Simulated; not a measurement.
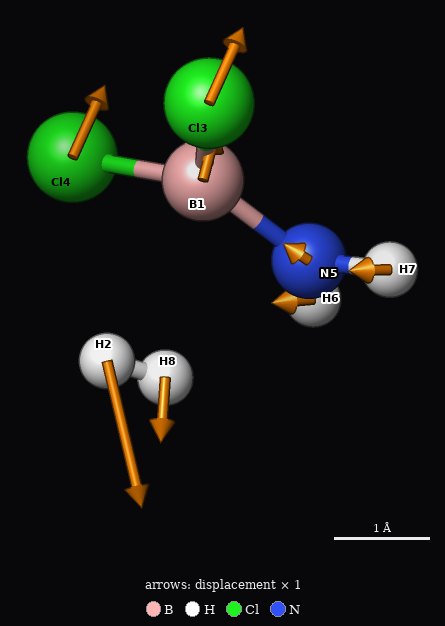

This is a relaxation of BNH4Cl2. The starting structure is drawn; orange arrows show the displacements, at their true length. The two geometries are superimposed by the best rigid fit.

A ball-and-stick model, seen at a tilt.

The run was meant to prepare an end point of a later path (reaction) calculation, from a guessed geometry; whether the relaxed structure still is that end point isn't judged here.

Level of theory: RKS PBE/def2-SVP. Set-up: no spin polarisation; force threshold 0.03 eV/Å; at most 50 steps.

Question: Atoms of which element are displaced furthest, and by how much?

Answer: Hydrogen: up to 1.61 Å, against 0.97 Å for chlorine.

Question: What happened in the run?

Answer: The energy falls by 37.4 kJ/mol in 21 accepted moves (24 points after the start). The largest force component goes from 2.3 to 0.011 eV/Å. The line search rejected the trial steps at points 8, 10, 20 of the run, counted from 0. The largest move after the best rigid fit is that of H2, 1.61 Å. Largest moves by element: H 1.61 Å, Cl 0.97 Å, B 0.60 Å, N 0.36 Å. Some distances before and after: B1–N5 1.473 → 1.400 Å, H2–H8 0.722 → 0.770 Å, B1–Cl3 1.768 → 1.776 Å.

Limits of the set-up: the start holds two separate molecules, 2.2 Å apart at their closest, whose relative position is a soft coordinate and is computed without a dispersion correction.

Time and hardware: a run of the PBE/def2-SVP relaxation behind this (8 atoms in its input) took 41 s (wall time) on 2 threads of Intel Xeon Platinum 8175M (Skylake/Cascade Lake), with a peak memory of 0.13 GiB. Launch command: `dft run input.yaml --threads 2 --pin off --max-ram 3072MiB --backend cpu --events-out ev --progress --plain --runs-dir out`. The host was shared, and the program was a development build.
